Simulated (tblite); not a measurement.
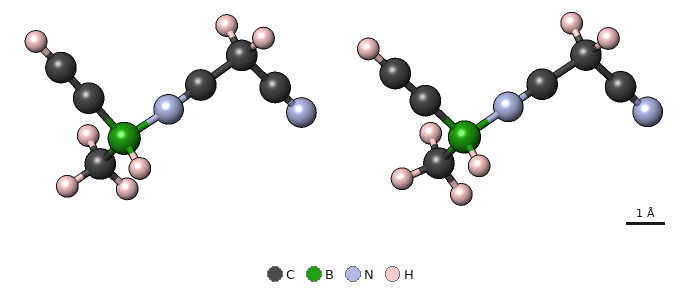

Two geometries of C$_{6}$H$_{7}$BN$_{2}$, drawn at one scale. One is the start of a relaxation, the other its converged end. A ball-and-stick model, seen at a tilt.

Computed with GFN2-xTB geometry optimisation, gas phase in tblite. 

**Which one is relaxed?**

The left one is the relaxed one. The largest moves after the best rigid fit, 0.29 Å, are those of H atoms. Largest moves by element: H 0.29 Å, C 0.22 Å, N 0.17 Å, B 0.05 Å. Some distances before and after: B–C 1.570 → 1.639 Å, C–C 1.480 → 1.440 Å, C–H 1.133 → 1.097 Å, B–N 1.503 → 1.474 Å. Bond angles that change, for instance: C–B–N 109.6° → 104.8°, B–C–H 107.5° → 112.0°, B–N–C 179.3° → 175.0°. After 64 geometry steps the energy has fallen by 0.253 eV.

Time and hardware: the GFN2-xTB geometry optimisation behind this (16 atoms in its input) took 0.32 s of wall time on one thread of Arm Neoverse V2, with a peak memory of 0.18 GiB. The host was shared with other jobs, which can slow a run.
